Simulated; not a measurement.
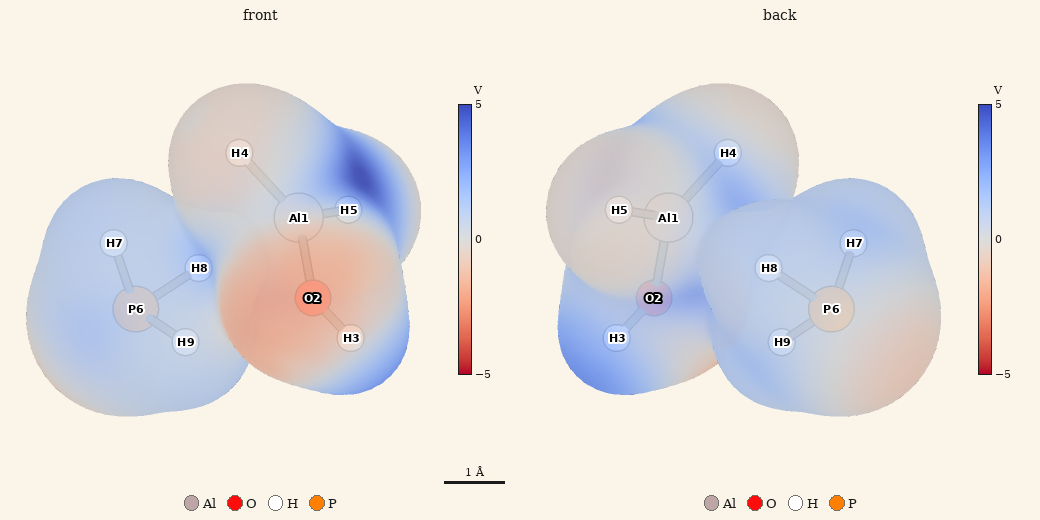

*AlH₃O···PH₃. The molecular electrostatic potential painted on the density surface at 0.004 e/bohr³, seen from the front and from behind; red is negative and blue positive.*

Computed with an electronic-structure code, RKS B3LYP-D4/6-31G*.

The calculation's input:

```
crystal:
  periodic: [false, false, false]
  atoms:
    - { symbol: Al, position_ang: [0.142621, -0.125991, 0.122254] }
    - { symbol: O, position_ang: [-0.214586, -0.481931, 1.804573] }
    - { symbol: H, position_ang: [-1.147016, -0.592392, 2.037691] }
    - { symbol: H, position_ang: [1.670159, -0.101911, -0.273042] }
    - { symbol: H, position_ang: [-1.065545, 0.026928, -0.898565] }
    - { symbol: P, position_ang: [0.138458, 3.057765, 1.528346] }
    - { symbol: H, position_ang: [1.547663, 2.866028, 1.404533] }
    - { symbol: H, position_ang: [-0.115163, 2.737492, 0.153861] }
    - { symbol: H, position_ang: [-0.087791, 1.725412, 1.976949] }
basis:
  gaussian: { orbitals: "6-31G*" }
hamiltonian:
  xc: b3lyp
  dispersion: d4
relax:
  f_tol: 0.03
  max_steps: 50
output:
  orbitals: {}
```

Run with:

```sh
dft run input.yaml --threads 1 --pin off --max-ram 2048MiB --backend cpu --events-out ev --progress --plain --runs-dir out
```

The fields are those of the run's last geometry, not of the input's.

Q: Where is the surface potential most negative and most positive?

A: The most negative region (about −1.9 V, or −44 kcal/mol for a unit charge) lies over O2, the most positive (about +4.6 V, or +106 kcal/mol for a unit charge) over Al1. O2 is a likely acceptor of a hydrogen bond.

The B3LYP-D4/6-31G* relaxation behind this (9 atoms in its input) took 35 s of wall time on one thread of Arm Neoverse V2, with a peak memory of 0.13 GiB. The host was shared, so the time is rough. The program was a development build.
